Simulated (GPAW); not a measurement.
## carbon nanotube (3, 3); one C replaced by P: current against bias, fitted and tested on a withheld row

System: carbon nanotube (3, 3); one C replaced by P, 143 C and 1 P in the cell. Cell as run: a = 12.068, b = 12.068, c = 29.514 Å, angles 90.0, 90.0, 90.0°, 144 atoms. From the study “The basis that the transmission of a carbon nanotube (3, 3); one C replaced by P needs”.

Method: GPAW LCAO, PAW setups; Landauer transmission from Green's functions with principal layers (ASE), zero bias; GPAW LCAO, PAW setups; Landauer transmission from Green's functions with principal layers (ASE), zero bias (GPAW 26.7.0). Settings shared by all rows: szp(dzp) basis, PBE, grid spacing 0.2 Å, smearing width 0.1 eV, energies (-2, 2, 0.05) eV, broadening 0.0001 eV, 1×1×3 SCF mesh, 15 k-points along the leads, period 7.37854 Å, temperature 300 K, repeats 2. The geometry was built from estimated bond lengths and not relaxed, so the numbers describe this model structure. The run had no spin polarisation, so a magnetic state, which chains and small molecules with open shells often have, wasn't tested. The currents use the zero-bias T(E) throughout, which holds only while the bias is small against the distance to the nearest feature.

Current through one cell, from the zero-bias transmission. not self-consistent under bias; the bias window is split evenly.

Results; the value marked ? is withheld:

| bias (V) | current (μA) |
| --- | --- |
| 0.1 | 14.5 |
| 0.2 | 28.9 |
| 0.5 | 71.5 |
| 1 | 133.3 |
| 1.5 | ? |
| 2 | 296.1 |

**Question.** Fit the rows given and predict the current at bias = 1.5 V.

**Law.** With a transmission fixed at zero bias and a window split evenly, the current is odd in the bias: the first term is the conductance and the next ones follow the change of the transmission across the window. In symbols, I = c1 V + c3 V³ + c5 V⁵, with current in μA.

**Fit.** Least squares on 5 rows gives c1 = 146.795, c3 = -18.057 and c5 = 4.5928.

```csv
bias (V),computed,fit,computed − fit
0.1,14.5,14.66,-0.16
0.2,28.9,29.22,-0.32
0.5,71.5,71.28,0.22
1,133.3,133.33,-0.03
2,296.1,296.10,0.00
```

In this fit the linear term is a conductance of 1.89 G₀ (G₀ = 77.48 μS).

**Prediction.** At bias = 1.5 V the law predicts 194.13 μA. The computed value is 195.1 μA, 0.97 above the prediction (0.5 % of it). The row lies between fitted rows, so this is an interpolation. The miss is 5.2 times the rms residual of the fit, 0.19.

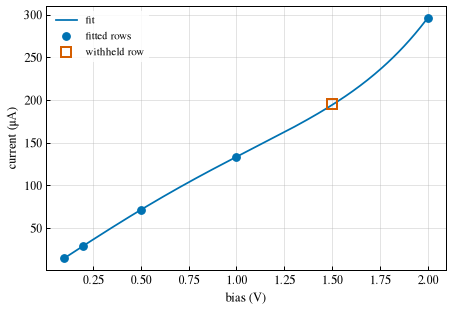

The rows, the fitted law and the withheld row.

Cost of the run (GPAW, transmission, PBE, LCAO, PC143, 144 atoms, k-mesh 1×1×3, basis szp(dzp), transverse mesh 1×1): 18 min of wall time on 1 thread of Arm Neoverse V2, shared host.

[Logs are printed without paths, hosts, clocks, repeated set-up lines and the standing remarks that a program may print on its own settings, such as how far it seeks lower states.]

[Hosts, paths, dates, database ids (printed as entryN), source tags and the programs' standing remarks are cut or masked in the printed files.]
